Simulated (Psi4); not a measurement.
**SiNH₄O: field calculation**

System: SiNH₄O, multiplicity 2, SMILES [NH][SiH2]O.
Method: CASSCF/6-31G, ROHF, in an applied electric field (Psi4 1.11).

The run did not end well. The geometry comes from this level: PBE0-D4/def2-TZVP.

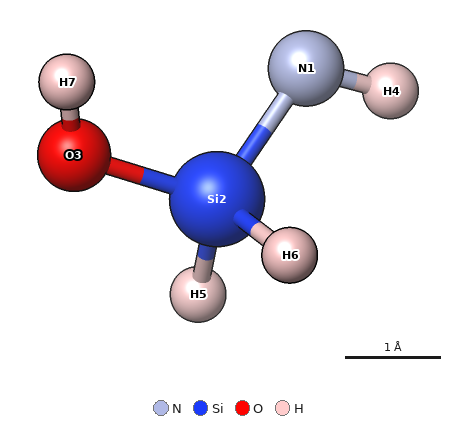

The structure (ball-and-stick view, seen at a tilt; atoms are numbered from 1 in the order of the input). Bond lengths as drawn: H–N 1.02 Å, H–O 0.96 Å, H–Si 1.48 to 1.49 Å, N–Si 1.74 Å and O–Si 1.64 Å.

## Input (job.py)
```python
import psi4

psi4.set_memory('1600 MB')
psi4.set_num_threads(1)
psi4.core.set_output_file('output.dat', False)

with open('h4nosi.xyz') as f:
    atoms = ''.join(f.readlines()[2:])
molecule = psi4.geometry('0 2\n' + atoms + 'symmetry c1\nno_reorient\nno_com')

psi4.set_options({
    'reference': 'rohf',
    'restricted_docc': [13],
    'mcscf_type': 'df',
    'mcscf_algorithm': 'ts',
    'mcscf_maxiter': 60,
    'active': [7],
    'nat_orbs': True,
    'mcscf_r_convergence': 0.0001,
    'mcscf_e_convergence': 1e-07,
    'perturb_h': True,
    'perturb_with': 'dipole',
    'perturb_dipole': [0.005, 0.0, 0.0],
    'screening': 'csam',
})

e_tot = psi4.energy('casscf/6-31G', molecule=molecule)
print(f'total energy {e_tot:.8f} hartree = {e_tot * 27.211386:.5f} eV')
for k, v in sorted(psi4.core.scalar_variables().items()):
    print(f'{k:45s} {v:18.10f}')
```

## File h4nosi.xyz
```
7
H4NOSi
N     -1.219700    -0.362600     0.666700
Si     0.116600     0.212100    -0.290000
O      1.398500    -0.795100    -0.146900
H     -2.101000     0.125500     0.496300
H     -0.184300     0.263000    -1.742100
H      0.414600     1.577200     0.236200
H      1.636600    -1.088000     0.734200
```

Hardware: 1 thread of Intel Xeon @ 2.90GHz (Ice Lake), 192 GiB of memory available, shared host.

Launched with:
```bash
python job.py
```

## Output
```
=> Loading Basis Set <=

    Name: 6-31G
    Role: ORBITAL
    Keyword: BASIS

         ---------------------------------------------------------
                                   SCF
                             ROHF Reference
                        1 Threads,   1525 MiB Core
         ---------------------------------------------------------

  ==> Geometry <==

    Molecular point group: c1
    Full point group: C1

    Geometry (in Angstrom), charge = 0, multiplicity = 2:

       Center              X                  Y                   Z               Mass
    ------------   -----------------  -----------------  -----------------  -----------------
         N           -1.219700000000    -0.362600000000     0.666700000000    14.003074004430
         SI           0.116600000000     0.212100000000    -0.290000000000    27.976926534650
         O            1.398500000000    -0.795100000000    -0.146900000000    15.994914619570
         H           -2.101000000000     0.125500000000     0.496300000000     1.007825032230
         H           -0.184300000000     0.263000000000    -1.742100000000     1.007825032230
         H            0.414600000000     1.577200000000     0.236200000000     1.007825032230
         H            1.636600000000    -1.088000000000     0.734200000000     1.007825032230

  Running in c1 symmetry.

  Rotational constants: A =      0.73069  B =      0.23985  C =      0.19602 [cm^-1]
  Rotational constants: A =  21905.63348  B =   7190.57825  C =   5876.58792 [MHz]
  Nuclear repulsion =  110.761075280472809

  Charge       = 0
  Multiplicity = 2
  Electrons    = 33
  Nalpha       = 17
  Nbeta        = 16

  ==> Algorithm <==

  SCF Algorithm Type is DF.
  DIIS enabled.
  MOM disabled.
  Fractional occupation disabled.
  Guess Type is SAD.
  Energy threshold   = 1.00e-08
  Density threshold  = 1.00e-08
  Integral threshold = 1.00e-12

  ==> Primary Basis <==

  Basis Set: 6-31G
    Blend: 6-31G
    Number of shells: 25
    Number of basis functions: 39
    Number of Cartesian functions: 39
    Spherical Harmonics?: false
    Max angular momentum: 1

   => Loading Basis Set <=

    Name: (6-31G AUX)
    Role: JKFIT
    Keyword: DF_BASIS_SCF

  ==> Integral Setup <==

  DFHelper Memory: AOs need 0.006 GiB; user supplied 1.118 GiB.
  SCF_SUBTYPE=INCORE selected. In-core MEM_DF algorithm will be used.
  Using in-core AOs.

  ==> MemDFJK: Density-Fitted J/K Matrices <==

    J tasked:                   Yes
    K tasked:                   Yes
    wK tasked:                   No
    Memory [MiB]:              1144
    Algorithm:                 Core
    Schwarz Cutoff:           1E-12
    Mask sparsity (%):       0.5260
    Fitting Condition:        1E-10

   => Auxiliary Basis Set <=

  Basis Set: (6-31G AUX)
    Blend: CC-PVDZ-JKFIT
    Number of shells: 120
    Number of basis functions: 392
    Number of Cartesian functions: 392
    Spherical Harmonics?: false
    Max angular momentum: 3

  Perturbing V by 0.005000 mu(x).
  Minimum eigenvalue in the overlap matrix is 2.6018503791E-02.
  Reciprocal condition number of the overlap matrix is 6.5482123402E-03.
    Using symmetric orthogonalization.

  ==> Pre-Iterations <==

  SCF Guess: Superposition of Atomic Densities via on-the-fly atomic UHF (no occupation information).

   -------------------------
    Irrep   Nso     Nmo
   -------------------------
     A         39      39
   -------------------------
    Total      39      39
   -------------------------

  ==> Iterations <==

                           Total Energy        Delta E     RMS |[F,P]|

   @DF-ROHF iter SAD:  -419.48349262158581   -4.19483e+02   0.00000e+00
   @DF-ROHF iter   1:  -420.23676529829959   -7.53273e-01   1.05059e-02 DIIS
   @DF-ROHF iter   2:  -420.36043565188129   -1.23670e-01   7.61291e-03 DIIS
   @DF-ROHF iter   3:  -420.43587464496409   -7.54390e-02   9.70380e-04 DIIS
   @DF-ROHF iter   4:  -420.43887302236476   -2.99838e-03   3.42289e-04 DIIS
   @DF-ROHF iter   5:  -420.43917316911575   -3.00147e-04   1.09663e-04 DIIS
   @DF-ROHF iter   6:  -420.43921078736525   -3.76182e-05   4.02927e-05 DIIS
   @DF-ROHF iter   7:  -420.43921601707234   -5.22971e-06   1.82738e-05 DIIS
   @DF-ROHF iter   8:  -420.43921922566960   -3.20860e-06   1.34798e-05 DIIS
   @DF-ROHF iter   9:  -420.43922268034339   -3.45467e-06   9.48557e-06 DIIS
   @DF-ROHF iter  10:  -420.43922545175451   -2.77141e-06   3.87663e-06 DIIS
   @DF-ROHF iter  11:  -420.43922587570205   -4.23948e-07   9.57244e-07 DIIS
   @DF-ROHF iter  12:  -420.43922588713167   -1.14296e-08   2.66617e-07 DIIS
   @DF-ROHF iter  13:  -420.43922588763371   -5.02041e-10   6.59424e-08 DIIS
   @DF-ROHF iter  14:  -420.43922588765236   -1.86446e-11   2.10636e-08 DIIS
   @DF-ROHF iter  15:  -420.43922588765349   -1.13687e-12   7.96452e-09 DIIS
  Energy and wave function converged.

  ==> Post-Iterations <==

    Orbital Energies [Eh]
    ---------------------

    Doubly Occupied:

       1A    -68.846747     2A    -20.570190     3A    -15.577268
       4A     -6.209864     5A     -4.316015     6A     -4.314904
       7A     -4.314244     8A     -1.363307     9A     -1.105861
      10A     -0.774342    11A     -0.662063    12A     -0.600007
      13A     -0.562652    14A     -0.526772    15A     -0.475287
      16A     -0.432223

    Singly Occupied:

      17A     -0.181632

    Virtual:

      18A      0.145500    19A      0.171469    20A      0.225005
      21A      0.259071    22A      0.272232    23A      0.295737
      24A      0.359155    25A      0.364127    26A      0.507119
      27A      0.543895    28A      0.994927    29A      1.002164
      30A      1.025391    31A      1.132115    32A      1.205367
      33A      1.209157    34A      1.226497    35A      1.291209
      36A      1.341012    37A      1.444118    38A      1.458666
      39A      1.753817

    Final Occupation by Irrep:
              A
    DOCC [    16 ]
    SOCC [     1 ]
    NA   [    17 ]
    NB   [    16 ]

  @DF-ROHF Final Energy:  -420.43922588765349

   => Energetics <=

    Nuclear Repulsion Energy =            110.7610752804728094
    One-Electron Energy =                -800.5945437137200997
    Two-Electron Energy =                 269.3942425455937837
    Total Energy =                       -420.4392258876534925

Computation Completed

Properties will be evaluated at   0.000000,   0.000000,   0.000000 [a0]

Properties computed using the SCF density matrix

 Multipole Moments:

 ------------------------------------------------------------------------------------
     Multipole            Electronic (a.u.)      Nuclear  (a.u.)        Total (a.u.)
 ------------------------------------------------------------------------------------

 L = 1.  Multiply by 2.5417464519 to convert [e a0] to [Debye]
 Dipole X            :         -8.2958207            7.6503672           -0.6454535
 Dipole Y            :         10.2962864           -9.5467074            0.7495790
 Dipole Z            :          1.7632772           -1.5943619            0.1689152
 Magnitude           :                                                    1.0034995

 ------------------------------------------------------------------------------------

	total time  =          1 seconds =       0.02 minutes
  Constructing Basis Sets for MCSCF...

   => Loading Basis Set <=

    Name: (6-31G AUX)
    Role: JKFIT
    Keyword: DF_BASIS_SCF

         ---------------------------------------------------------
                Multi-Configurational Self-Consistent Field
                            (a 'D E T C I' module)

         ---------------------------------------------------------

Warning: iopen=0,opentype!=closed. Making iopen=1

   ==> Parameters <==

    EX LEVEL       =        7      H0 BLOCKSIZE  =     1000
    VAL EX LEVEL   =        0      H0 GUESS SIZE =     1000
    H0COUPLINGSIZE =        0      H0 COUPLING   =       NO
    MAXITER        =       12      NUM PRINT     =       20
    NUM ROOTS      =        1      ICORE         =        1
    PRINT LVL      =        1      FCI           =      YES
    R CONV         = 1.00e-07      MIXED         =      YES
    E CONV         = 1.00e-06      MIXED4        =      YES
    R4S            =       NO      REPL OTF      =       NO
    DIAG METHOD    =      SEM      FOLLOW ROOT   =        0
    PRECONDITIONER = DAVIDSON      UPDATE        = DAVIDSON
    S              =   0.5000      Ms0           =       NO
    GUESS VECTOR   =  H0BLOCK      OPENTYPE      = HIGHSPIN
    COLLAPSE SIZE  =        1      HD AVG        = EVANGELISTI
    MAX NUM VECS   =       13      REF SYM       =     AUTO
    IOPEN        =      YES

    EX ALLOW       =  1  1  1  1  1  1  1
    STATE AVERAGE  =  0(1.00)

   ==> CI Orbital and Space information <==

   ------------------------------------
               Space    Total     A
   ------------------------------------
                 Nso       39    39
                 Nmo       39    39
               Ndocc       16    16
               Nsocc        1     1
   ------------------------------------
               MCSCF Spaces
   ------------------------------------
         Frozen DOCC        0     0
     Restricted DOCC       13    13
              Active        7     7
     Restricted UOCC       19    19
         Frozen UOCC        0     0
   ------------------------------------

   ==> Setting up CI strings <==

    There are 35 alpha and 35 beta strings
    The CI space requires 1225 (1.22E+03) determinants and 1 blocks

   ==> Setting up DF-MCSCF integrals <==

  DFHelper Memory: AOs need 0.006 GiB; user supplied 1.192 GiB.
  SCF_SUBTYPE=INCORE selected. In-core MEM_DF algorithm will be used.
  Using in-core AOs.

  ==> MemDFJK: Density-Fitted J/K Matrices <==

    J tasked:                   Yes
    K tasked:                   Yes
    wK tasked:                   No
    Memory [MiB]:              1220
    Algorithm:                 Core
    Schwarz Cutoff:           1E-12
    Mask sparsity (%):       0.5260
    Fitting Condition:        1E-10

   => Auxiliary Basis Set <=

  Basis Set: (6-31G AUX)
    Blend: CC-PVDZ-JKFIT
    Number of shells: 120
    Number of basis functions: 392
    Number of Cartesian functions: 392
    Spherical Harmonics?: false
    Max angular momentum: 3

  DFHelper Memory: AOs need 0.006 GiB; user supplied 1.192 GiB.
  SCF_SUBTYPE=INCORE selected. In-core MEM_DF algorithm will be used.
  Using in-core AOs.

   ==> Starting DF-MCSCF iterations <==

           Iter         Total Energy       Delta E   Orb RMS    CI RMS  NCI NORB
   @DF-MCSCF  1:   -420.441232677420   -2.0068e-03  5.19e-04  3.82e-07    5    1  Initial CI
      Warning! Maxstep = 0.60, scaling to 0.50
   @DF-MCSCF  2:   -420.459000218833   -1.7768e-02  3.20e-03  4.27e-07   11    1  TS
   @DF-MCSCF  3:   -420.471296092321   -1.2296e-02  2.08e-03  2.84e-06   10    1  TS
   @DF-MCSCF  4:   -420.479857913347   -8.5618e-03  1.62e-03  1.31e-06   11    1  TS, DIIS
   @DF-MCSCF  5:   -420.486950651744   -7.0927e-03  1.49e-03  7.51e-07   11    1  TS, DIIS
   @DF-MCSCF  6:   -420.490676832501   -3.7262e-03  1.30e-03  5.90e-07   11    1  TS, DIIS
   @DF-MCSCF  7:   -420.493406835953   -2.7300e-03  6.80e-04  1.04e-06   11    1  TS, DIIS
   @DF-MCSCF  8:   -420.494339266882   -9.3243e-04  5.59e-04  6.33e-07   11    1  TS, DIIS
   @DF-MCSCF  9:   -420.494386343202   -4.7076e-05  3.32e-04  4.25e-07   10    1  TS, DIIS
   @DF-MCSCF 10:   -420.494386120046    2.2316e-07  2.23e-04  1.39e-07   11    1  TS, DIIS
   @DF-MCSCF 11:   -420.494485803481   -9.9683e-05  1.13e-04  1.28e-07   12    1  TS, DIIS
   @DF-MCSCF 12:   -420.494518521959   -3.2718e-05  8.39e-05  8.81e-08   12    1  TS, DIIS
   @DF-MCSCF 13:   -420.494538352085   -1.9830e-05  6.78e-05  4.94e-08   12    1  TS, DIIS
   @DF-MCSCF 14:   -420.494550382429   -1.2030e-05  6.41e-05  4.11e-08   11    1  TS, DIIS
   @DF-MCSCF 15:   -420.494596696730   -4.6314e-05  5.98e-05  0.00e+00   12    1  TS, DIIS
   @DF-MCSCF 16:   -420.494634149617   -3.7453e-05  6.19e-05  0.00e+00   12    1  TS, DIIS
   @DF-MCSCF 17:   -420.494591008744    4.3141e-05  5.76e-05  0.00e+00   12    1  TS, DIIS
   @DF-MCSCF 18:   -420.494420159955    1.7085e-04  7.91e-05  0.00e+00   12    1  TS, DIIS
   @DF-MCSCF 19:   -420.494411255345    8.9046e-06  8.08e-05  5.84e-08   11    1  TS, DIIS
   @DF-MCSCF 20:   -420.494497947796   -8.6692e-05  6.67e-05  0.00e+00   12    1  TS, DIIS
   @DF-MCSCF 21:   -420.494611530415   -1.1358e-04  7.38e-05  0.00e+00   12    1  TS, DIIS
   @DF-MCSCF 22:   -420.494638937359   -2.7407e-05  8.04e-05  5.80e-08   12    1  TS, DIIS
   @DF-MCSCF 23:   -420.494560452906    7.8484e-05  7.41e-05  0.00e+00   12    1  TS, DIIS
   @DF-MCSCF 24:   -420.494516045743    4.4407e-05  7.85e-05  0.00e+00   12    1  TS, DIIS
   @DF-MCSCF 25:   -420.494627524038   -1.1148e-04  7.88e-05  0.00e+00   12    1  TS, DIIS
   @DF-MCSCF 26:   -420.494614577968    1.2946e-05  8.16e-05  3.03e-08   11    1  TS, DIIS
   @DF-MCSCF 27:   -420.494533472042    8.1106e-05  8.04e-05  0.00e+00   12    1  TS, DIIS
   @DF-MCSCF 28:   -420.494293762206    2.3971e-04  1.44e-04  0.00e+00   12    1  TS, DIIS
   @DF-MCSCF 29:   -420.494370847469   -7.7085e-05  1.32e-04  0.00e+00   12    1  TS, DIIS
   @DF-MCSCF 30:   -420.494386619789   -1.5772e-05  1.27e-04  8.21e-08   11    1  TS, DIIS
   @DF-MCSCF 31:   -420.494453036386   -6.6417e-05  1.05e-04  0.00e+00   12    1  TS, DIIS
   @DF-MCSCF 32:   -420.494557117011   -1.0408e-04  8.23e-05  0.00e+00   12    1  TS, DIIS
   @DF-MCSCF 33:   -420.494664209604   -1.0709e-04  9.44e-05  0.00e+00   12    1  TS, DIIS
   @DF-MCSCF 34:   -420.494574070059    9.0140e-05  8.22e-05  0.00e+00   12    1  TS, DIIS
   @DF-MCSCF 35:   -420.494571071791    2.9983e-06  8.15e-05  7.28e-08   10    1  TS, DIIS
   @DF-MCSCF 36:   -420.494573298796   -2.2270e-06  7.93e-05  7.24e-08    9    1  TS, DIIS
   @DF-MCSCF 37:   -420.494561088395    1.2210e-05  8.16e-05  3.03e-08   12    1  TS, DIIS
   @DF-MCSCF 38:   -420.494547026844    1.4062e-05  8.36e-05  3.76e-08   12    1  TS, DIIS
   @DF-MCSCF 39:   -420.494374004445    1.7302e-04  1.18e-04  0.00e+00   12    1  TS, DIIS
   @DF-MCSCF 40:   -420.494599566627   -2.2556e-04  9.09e-05  0.00e+00   12    1  TS, DIIS
   @DF-MCSCF 41:   -420.494631406676   -3.1840e-05  9.32e-05  6.70e-08   12    1  TS, DIIS
   @DF-MCSCF 42:   -420.494897314284   -2.6591e-04  1.77e-04  0.00e+00   12    1  TS, DIIS
   @DF-MCSCF 43:   -420.494658760665    2.3855e-04  1.07e-04  0.00e+00   12    1  TS, DIIS
   @DF-MCSCF 44:   -420.494689970907   -3.1210e-05  1.15e-04  5.09e-08   12    1  TS, DIIS
   @DF-MCSCF 45:   -420.494660157744    2.9813e-05  1.07e-04  5.36e-08   12    1  TS, DIIS
   @DF-MCSCF 46:   -420.494586502562    7.3655e-05  9.39e-05  0.00e+00   12    1  TS, DIIS
   @DF-MCSCF 47:   -420.494596165039   -9.6625e-06  9.81e-05  6.62e-08   11    1  TS, DIIS
   @DF-MCSCF 48:   -420.494404710030    1.9146e-04  1.21e-04  0.00e+00   12    1  TS, DIIS
   @DF-MCSCF 49:   -420.494605173746   -2.0046e-04  9.72e-05  0.00e+00   12    1  TS, DIIS
   @DF-MCSCF 50:   -420.494618368547   -1.3195e-05  1.00e-04  8.38e-08   11    1  TS, DIIS
   @DF-MCSCF 51:   -420.494594310795    2.4058e-05  9.37e-05  6.05e-08   12    1  TS, DIIS
   @DF-MCSCF 52:   -420.494591253421    3.0574e-06  9.13e-05  6.10e-08   10    1  TS, DIIS
   @DF-MCSCF 53:   -420.494600901143   -9.6477e-06  9.01e-05  4.85e-08    9    1  TS, DIIS
   @DF-MCSCF 54:   -420.494683953282   -8.3052e-05  1.02e-04  0.00e+00   12    1  TS, DIIS
   @DF-MCSCF 55:   -420.494516811448    1.6714e-04  9.86e-05  0.00e+00   12    1  TS, DIIS
   @DF-MCSCF 56:   -420.494540158795   -2.3347e-05  9.43e-05  6.39e-08   12    1  TS, DIIS
   @DF-MCSCF 57:   -420.494323952773    2.1621e-04  1.50e-04  0.00e+00   12    1  TS, DIIS
   @DF-MCSCF 58:   -420.494534360205   -2.1041e-04  9.65e-05  0.00e+00   12    1  TS, DIIS
   @DF-MCSCF 59:   -420.494531744022    2.6162e-06  1.00e-04  5.16e-08   10    1  TS, DIIS
   @DF-MCSCF 60:   -420.494534956452   -3.2124e-06  9.75e-05  6.74e-08   10    1  TS, DIIS
   @DF-MCSCF Final Energy: -420.494534956451730
```

## Standard output
```
Traceback (most recent call last):
  [frames left out]
psi4.driver.p4util.exceptions.PsiException: MCSCF: Iterations did not converge!
```

## Outcome

| quantity | value |
| --- | --- |
| outcome | not converged |
| wall time | 38 s |
| peak memory | 0.2 GiB |

Settings chosen away from the usual ones: screening set to csam. The run did not converge: “psi4.driver.p4util.exceptions.PsiException: MCSCF: Iterations did not converge” Its last values are not results. The record of the run, not the program, notes: active space taken by orbital order; may be a local solution.
